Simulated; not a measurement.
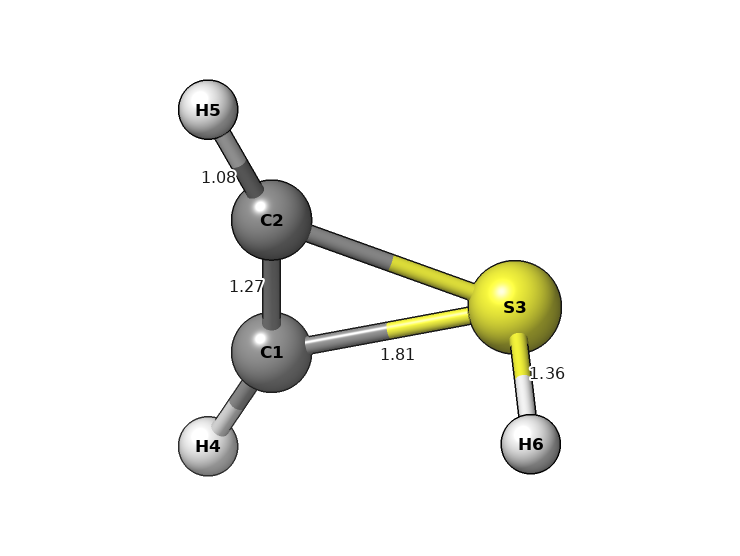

Bond lengths are marked in Å; every bond is drawn as one stick. Charge +1, singlet. The geometry was computed by an optimisation with PBE0-D4/def2-TZVP. No frequency run is at hand to confirm it as a minimum.

**Assign a bond order to each marked bond.**

C1–C2 double; C1–S3 single; C2–H5 single; S3–H6 single. This is one Lewis structure.

**Write the SMILES.**

C1=C[SH+]1

Run time: the PBE0-D4/def2-TZVP relaxation behind this (6 atoms in its input) took 11 s of wall time on 2 threads of Arm Neoverse V1. The host was shared, and the program was a development build.
